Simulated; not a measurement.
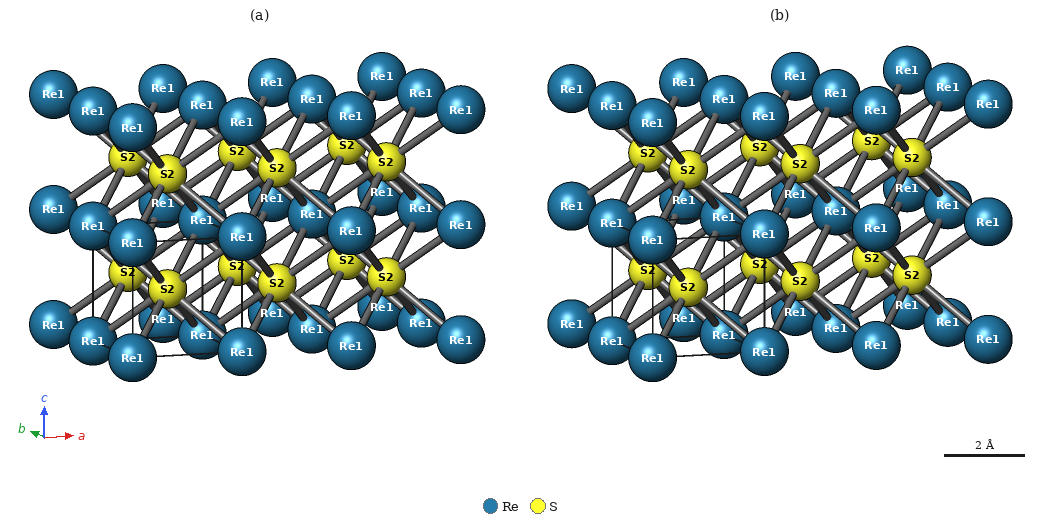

The structure of crystalline ReS (built on the CsCl (B2) type) (coarse preliminary run) before (left) and after (right) a relaxation, at one scale.

Style: ball-and-stick. Shown: the cell of the calculation, repeated 3 × 2 × 2 with one cell outlined, slightly off an axis.

Computed with DFT PBE, scalar-relativistic, plane waves, PAW.

The input:
```yaml
crystal:
  lattice:
    - [2.9109103172, 0.0, 0.0]
    - [0.0, 2.9109103172, 0.0]
    - [0.0, 0.0, 2.9109103172]
  atoms:
    - { symbol: Re, position: [0.0, 0.0, 0.0] }
    - { symbol: S, position: [0.5, 0.5, 0.5] }
basis:
  ecutwfc: 420
kpoints:
  mp_grid: { grid: [6, 6, 6] }
hamiltonian:
  xc: pbe
scf:
  occupations: { method: gaussian, width: 0.1 }
output:
  forces: true
  stress: true
  eigenvalues: true
relax:
  adjacent_minimum: "off"
  f_tol: 0.05
  max_steps: 80
  cell: { stress_tol: 0.5 }
```

Command:
```bash
dft run input.yaml --threads 1 --pin off --max-ram 2560MiB --backend cpu --events-out ev --progress --plain --runs-dir out
```

Q: Describe what moved and what it gained.

A: No atom moves by more than 0.005 Å relative to the cell. Cell: a = b = c 2.911 → 2.976 Å (+2.2 %). Volume +6.9 %. Some distances before and after: Re1–Re1 2.911 → 2.976 Å, Re1–S2 2.521 → 2.577 Å. The space group stays Pm-3m (No. 221). The energy falls by 93.9 meV per cell of the calculation in 2 accepted moves (3 points after the start). All forces vanish by symmetry, so only the cell relaxes. Pressure: 19.34 GPa at the start and −0.41 GPa at the end. The SCF was repeated once at an unchanged geometry on a basis and grid sized afresh for the cell, which shifted the energy by 1.1 meV per cell of the calculation at most.

A run of the PBE cell relaxation behind this (2 atoms in its input) took 3 s (wall time) on one thread of Intel Xeon Platinum 8375C (Ice Lake), with a peak memory of 0.34 GiB. The host was shared, and the program was a development build.
